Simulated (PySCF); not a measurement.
**Run report: Si₁₆P₃₀H₄₈, NMR shielding calculation**

- system: Si₁₆P₃₀H₄₈
- method: GIAO KT3/pcSseg-1 NMR shielding, non-relativistic, gas phase (PySCF 2.14.0)

The geometry comes from this level: GFN2-xTB. Figures and captions count atoms from 1; the log counts them from 0 in places.

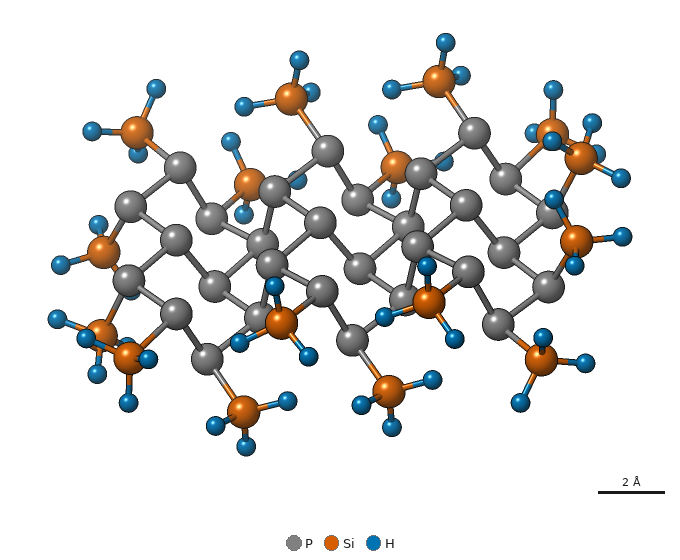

*The input geometry (ball-and-stick view, seen at a tilt).*

**Summary**

```json
{"quantity": "outcome", "value": "converged"}
{"quantity": "total energy", "value": "−15015.564502 hartree"}
{"quantity": "HOMO", "value": "−4.86 eV"}
{"quantity": "LUMO", "value": "−2.92 eV"}
{"quantity": "dipole moment", "value": "0.05 D"}
{"quantity": "isotropic shielding, P", "value": "329.6 to 481.6 ppm"}
{"quantity": "isotropic shielding, Si", "value": "428.8 to 448.2 ppm"}
{"quantity": "isotropic shielding, H", "value": "25.9 to 28.1 ppm"}
{"quantity": "hardware", "value": "8 CPU threads, shared host"}
{"quantity": "wall time", "value": "75 s (CPU time 7 min)"}
{"quantity": "peak memory", "value": "5.4 GiB"}
```

**Input file**
```
{"job": {"kind": "nmr", "xc": "KT3", "basis": "pcSseg-1", "pop": false}, "charge": 0, "multiplicity": 1}
P     -3.146158    -1.083149     0.304072
P     -3.125584    -1.309511    -4.208923
P     -3.266612    -0.889382     4.835871
P     -3.165213     1.037806    -0.299816
P     -3.307484     0.805359    -4.831767
P     -3.125870     1.235937     4.235895
P      3.170421    -1.016600     0.284421
P      3.154696    -1.204523    -4.246494
P      0.015491    -1.010594     0.451006
P      1.671908    -0.966873     1.898051
P      0.010168    -1.172930    -4.051532
P      1.670080    -1.117606    -2.618445
P     -1.633952    -0.988998     1.904719
P     -1.630926    -1.163831    -2.594238
P      3.293131    -0.843263     4.876873
P      0.013601    -0.907002     4.908599
P      1.672332    -0.955071     6.343164
P     -1.661812    -0.987873     6.322568
P      3.137735     1.109022    -0.308371
P      3.243486     0.905871    -4.896277
P      1.636231     1.006413    -1.916398
P     -0.007054     1.020533    -0.456752
P      1.622672     0.954250    -6.365196
P     -0.027265     0.887378    -4.920697
P     -1.658746     0.966730    -1.905556
P     -1.710615     0.921324    -6.325924
P      3.145135     1.268437     4.240065
P      1.658026     1.151477     2.616974
P      0.005745     1.161525     4.059302
P     -1.641036     1.136401     2.608236
Si    -5.034704    -1.625959     1.404841
H     -5.033266    -3.084141     1.270139
H     -6.174403    -1.059995     0.675673
H     -5.131292    -1.232769     2.810469
Si    -4.999351    -1.931090    -3.127728
H     -4.946873    -3.387220    -3.274263
H     -6.135908    -1.376794    -3.872380
H     -5.098749    -1.564876    -1.712579
Si    -5.050210    -0.903645     6.217265
H     -6.061004    -1.675299     5.484244
H     -5.571041     0.441431     6.492208
H     -4.660928    -1.564719     7.463000
Si    -5.044834     1.572990    -1.417418
H     -5.204517     1.071416    -2.782449
H     -4.974304     3.035022    -1.406971
H     -6.188626     1.122711    -0.617581
Si    -5.090404     0.770631    -6.212647
H     -5.597298    -0.586594    -6.451524
H     -4.713408     1.406252    -7.475568
H     -6.103684     1.553153    -5.495694
Si    -5.017049     1.827238     3.168412
H     -5.099100     1.472993     1.749670
H     -5.000397     3.282355     3.332475
H     -6.139458     1.236309     3.906384
Si     5.076103    -1.535187     1.367403
H      6.194072    -0.730695     0.863178
H      5.250618    -2.933847     0.965181
H      5.020633    -1.428956     2.823651
Si     5.080033    -1.680200    -3.180502
H      6.153885    -0.816415    -3.684283
H      5.300928    -3.065630    -3.603965
H      5.004871    -1.606666    -1.719004
Si     5.066445    -0.789772     6.271096
H      6.085439    -1.575145     5.564983
H      4.686309    -1.420736     7.535602
H      5.560832     0.575284     6.493647
Si     1.854154     0.986698     7.526890
H      3.285529     1.102897     7.842091
H      1.075210     0.715177     8.737552
H      1.396861     2.199008     6.837787
Si    -1.900601     0.956100     7.497567
H     -1.447010     0.576711     8.837830
H     -3.336584     1.264327     7.525027
H     -1.153568     2.093146     6.951165
Si     5.020216     1.690133    -1.400148
H      4.917417     1.649266    -2.856341
H      6.155893     0.874493    -0.960485
H      5.197984     3.071756    -0.944691
Si     5.024982     0.907183    -6.282456
H      6.003608     1.752451    -5.588115
H      4.622916     1.490970    -7.562485
H      5.583246    -0.437694    -6.471641
Si     1.861587    -1.007874    -7.507242
H      1.340589    -2.199213    -6.828947
H      3.306741    -1.152946    -7.733594
H      1.168441    -0.745141    -8.770004
Si    -1.900028    -1.038026    -7.479519
H     -1.344795    -0.697515    -8.790966
H     -3.339741    -1.304226    -7.593878
H     -1.224498    -2.188311    -6.871455
Si     5.052740     1.809164     3.170723
H      4.984346     1.723303     1.708836
H      6.152131     0.985831     3.687473
H      5.226023     3.204177     3.585373
```

The first line tells a small driver script what to run in PySCF; the rest is the geometry in Å.

Launch command:
```bash
OMP_NUM_THREADS=8 python <driver script> task.json out
```

**Log**
```
start: PBE on a coarse grid of 98056 points
cycle   1  E = -14893.6500218509  dE =  4.372e+00  |g| = 6.186e-01  |ddm| = 1.148e+01
cycle   2  E = -14893.6271922309  dE =  2.283e-02  |g| = 5.714e-01  |ddm| = 2.306e+00
cycle   3  E = -14893.6206858857  dE =  6.506e-03  |g| = 5.736e-01  |ddm| = 2.418e+00
cycle   4  E = -14893.7241950185  dE = -1.035e-01  |g| = 1.895e-01  |ddm| = 1.560e+00
cycle   5  E = -14893.7347868463  dE = -1.059e-02  |g| = 5.757e-02  |ddm| = 4.777e-01
cycle   6  E = -14893.7357730413  dE = -9.862e-04  |g| = 2.535e-02  |ddm| = 1.772e-01
cycle   7  E = -14893.7359602832  dE = -1.872e-04  |g| = 1.017e-02  |ddm| = 7.064e-02
cycle   8  E = -14893.7359901523  dE = -2.987e-05  |g| = 3.057e-03  |ddm| = 2.589e-02
final grid: 716367 points
cycle   9  E = -15015.5304038299  dE = -2.550e-01  |g| = 8.065e-01  |ddm| = 1.975e+00
cycle  10  E = -15015.5409928498  dE = -1.059e-02  |g| = 4.158e-01  |ddm| = 1.187e+00
cycle  11  E = -15015.5170118303  dE =  2.398e-02  |g| = 3.657e-01  |ddm| = 1.343e+00
cycle  12  E = -15015.5626488825  dE = -4.564e-02  |g| = 7.210e-02  |ddm| = 9.056e-01
cycle  13  E = -15015.5643879689  dE = -1.739e-03  |g| = 1.804e-02  |ddm| = 1.819e-01
cycle  14  E = -15015.5644657114  dE = -7.774e-05  |g| = 9.157e-03  |ddm| = 5.192e-02
cycle  15  E = -15015.5644953625  dE = -2.965e-05  |g| = 2.475e-03  |ddm| = 2.333e-02
cycle  16  E = -15015.5644949731  dE =  3.894e-07  |g| = 1.160e-03  |ddm| = 7.218e-03
cycle  17  E = -15015.5644995620  dE = -4.589e-06  |g| = 3.788e-04  |ddm| = 3.213e-03
cycle  18  E = -15015.5645031907  dE = -3.629e-06  |g| = 1.263e-04  |ddm| = 1.008e-03
cycle  19  E = -15015.5645015862  dE =  1.604e-06  |g| = 6.818e-05  |ddm| = 3.627e-04
converged SCF energy = -15015.5645015862

GIAO shielding tensors (ppm)
atom      isotropic    diamagn.    paramagn.     s11        s22        s33       span
  0 P      469.127     972.455    -503.327    380.514    459.542    567.326    186.812
  1 P      435.243     978.964    -543.721    338.672    453.802    513.257    174.585
  2 P      474.239     976.691    -502.452    383.386    490.713    548.620    165.234
  3 P      466.586     972.515    -505.929    378.597    456.809    564.352    185.755
  4 P      476.830     976.724    -499.893    387.202    493.062    550.227    163.024
  5 P      434.092     979.080    -544.988    339.117    452.790    510.370    171.254
  6 P      474.575     972.376    -497.801    383.928    463.216    576.581    192.653
  7 P      452.507     978.623    -526.116    365.770    457.461    534.289    168.519
  8 P      340.241     959.462    -619.221    319.090    322.163    379.470     60.380
  9 P      329.980     965.825    -635.845    281.589    318.427    389.923    108.334
 10 P      348.615     972.805    -624.191    285.833    325.236    434.774    148.940
 11 P      349.717     966.026    -616.309    275.606    342.643    430.903    155.296
 12 P      335.255     965.763    -630.508    282.081    334.718    388.966    106.886
 13 P      357.152     966.002    -608.850    286.344    346.641    438.470    152.126
 14 P      481.614     976.733    -495.119    396.007    493.710    555.124    159.118
 15 P      393.830     971.013    -577.183    343.584    386.449    451.455    107.871
 16 P      396.751     978.634    -581.883    329.704    380.003    480.545    150.842
 17 P      394.115     978.567    -584.451    329.827    376.304    476.216    146.389
 18 P      477.942     972.434    -494.492    391.570    463.475    578.781    187.212
 19 P      478.581     976.845    -498.264    393.559    490.405    551.778    158.219
 20 P      329.595     965.936    -636.341    278.826    318.736    391.224    112.398
 21 P      340.950     959.513    -618.563    319.222    321.980    381.648     62.427
 22 P      395.364     978.801    -583.437    327.589    379.390    479.113    151.524
 23 P      395.318     971.025    -575.707    342.450    389.989    453.514    111.064
 24 P      336.789     965.926    -629.137    283.561    336.327    390.477    106.916
 25 P      395.342     978.697    -583.355    330.757    379.843    475.426    144.669
 26 P      452.060     978.585    -526.525    362.855    457.512    535.814    172.959
 27 P      348.350     966.038    -617.689    276.698    339.596    428.756    152.058
 28 P      347.945     972.952    -625.007    284.985    324.331    434.520    149.535
 29 P      359.024     966.004    -606.979    288.758    347.289    441.026    152.268
 30 Si     448.187     886.704    -438.517    421.278    452.180    471.103     49.825
 31 H       27.551      32.386      -4.836     22.963     26.244     33.445     10.482
 32 H       27.821      33.054      -5.233     23.536     27.446     32.481      8.945
 33 H       27.333      36.386      -9.053     20.315     27.814     33.869     13.554
 34 Si     440.979     887.530    -446.551    422.274    437.774    462.887     40.613
 35 H       27.366      32.936      -5.570     23.364     25.478     33.256      9.893
 36 H       28.088      34.469      -6.381     23.960     27.142     33.163      9.203
 37 H       27.428      35.223      -7.795     20.112     27.880     34.293     14.182
 38 Si     429.696     888.919    -459.223    399.577    418.704    470.806     71.229
 39 H       27.651      32.010      -4.359     22.441     26.764     33.747     11.307
 40 H       27.829      33.461      -5.632     24.664     26.140     32.684      8.020
 41 H       28.093      32.921      -4.828     23.949     26.447     33.883      9.934
 42 Si     447.818     886.722    -438.903    418.667    452.702    472.086     53.419
 43 H       27.424      36.367      -8.943     20.657     27.840     33.776     13.119
 44 H       27.525      32.460      -4.934     23.182     26.112     33.282     10.100
 45 H       27.800      32.974      -5.174     23.255     27.528     32.617      9.362
 46 Si     429.161     888.988    -459.827    398.086    419.380    470.018     71.933
 47 H       27.803      33.595      -5.792     24.627     26.101     32.680      8.053
 48 H       28.097      33.049      -4.952     23.947     26.511     33.834      9.887
 49 H       27.650      32.055      -4.405     22.431     26.748     33.771     11.340
 50 Si     441.479     887.550    -446.071    423.822    437.578    463.037     39.215
 51 H       27.392      35.316      -7.924     20.095     27.849     34.232     14.137
 52 H       27.375      33.008      -5.633     23.368     25.471     33.284      9.916
 53 H       28.095      34.418      -6.322     24.004     27.146     33.135      9.131
 54 Si     447.310     886.936    -439.626    424.643    448.431    468.855     44.212
 55 H       27.903      33.780      -5.877     24.267     27.122     32.319      8.052
 56 H       27.523      32.267      -4.744     22.517     26.413     33.639     11.121
 57 H       27.027      36.308      -9.280     19.716     27.706     33.660     13.945
 58 Si     440.950     887.198    -446.248    426.283    433.696    462.870     36.586
 59 H       28.105      34.050      -5.946     24.848     26.950     32.516      7.668
 60 H       27.391      32.899      -5.508     22.833     25.600     33.738     10.905
 61 H       27.318      35.198      -7.880     19.780     27.775     34.401     14.621
 62 Si     428.983     889.090    -460.107    397.849    421.432    467.668     69.819
 63 H       27.634      32.189      -4.555     22.446     26.695     33.762     11.317
 64 H       28.072      33.324      -5.253     23.908     26.477     33.830      9.922
 65 H       27.836      33.266      -5.430     24.729     26.120     32.660      7.931
 66 Si     446.694     889.324    -442.630    414.285    460.879    464.916     50.630
 67 H       27.904      35.223      -7.319     22.653     28.401     32.659     10.006
 68 H       28.026      35.215      -7.189     23.124     27.713     33.241     10.117
 69 H       25.860      35.393      -9.533     23.694     26.067     27.818      4.124
 70 Si     440.041     888.780    -448.740    398.884    457.454    463.784     64.901
 71 H       27.864      35.355      -7.492     23.367     26.512     33.712     10.345
 72 H       27.714      36.006      -8.293     22.678     28.505     31.957      9.279
 73 H       26.271      35.399      -9.128     24.053     26.126     28.633      4.580
 74 Si     447.590     886.997    -439.407    424.154    449.708    468.908     44.754
 75 H       26.939      36.223      -9.283     19.537     27.710     33.571     14.033
 76 H       27.902      33.926      -6.025     24.481     26.929     32.296      7.815
 77 H       27.555      32.293      -4.738     22.497     26.464     33.704     11.207
 78 Si     428.844     889.060    -460.216    397.768    420.592    468.172     70.404
 79 H       27.629      32.139      -4.510     22.446     26.692     33.748     11.302
 80 H       28.075      33.214      -5.139     23.884     26.524     33.817      9.933
 81 H       27.852      33.106      -5.254     24.652     26.242     32.661      8.009
 82 Si     445.040     889.102    -444.063    407.145    461.245    466.730     59.585
 83 H       25.920      35.270      -9.349     23.764     26.048     27.948      4.184
 84 H       27.881      35.556      -7.674     22.721     28.466     32.457      9.736
 85 H       27.970      35.479      -7.509     23.171     27.340     33.398     10.227
 86 Si     443.470     888.906    -445.436    405.118    460.718    464.574     59.456
 87 H       27.935      35.576      -7.641     23.303     26.921     33.581     10.278
 88 H       27.834      35.750      -7.915     22.716     28.512     32.275      9.558
 89 H       26.143      35.289      -9.145     24.005     26.091     28.333      4.327
 90 Si     440.580     887.135    -446.555    424.801    434.168    462.771     37.970
 91 H       27.362      35.117      -7.754     19.947     27.807     34.333     14.387
 92 H       28.085      34.025      -5.940     24.768     26.937     32.549      7.781
 93 H       27.384      32.862      -5.478     22.850     25.583     33.718     10.868
```

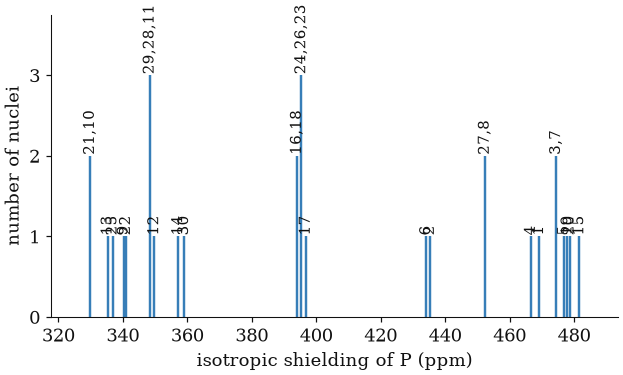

*Isotropic shieldings of the phosphorus nuclei in this fixed geometry, labelled by atom number; shielding grows to the right, so chemical shift grows to the left.*

The least shielded is P21 (329.6 ppm), the most shielded P15 (481.6 ppm).

Hardware: 8 threads of AMD EPYC 9R45. The machine was shared with other jobs.
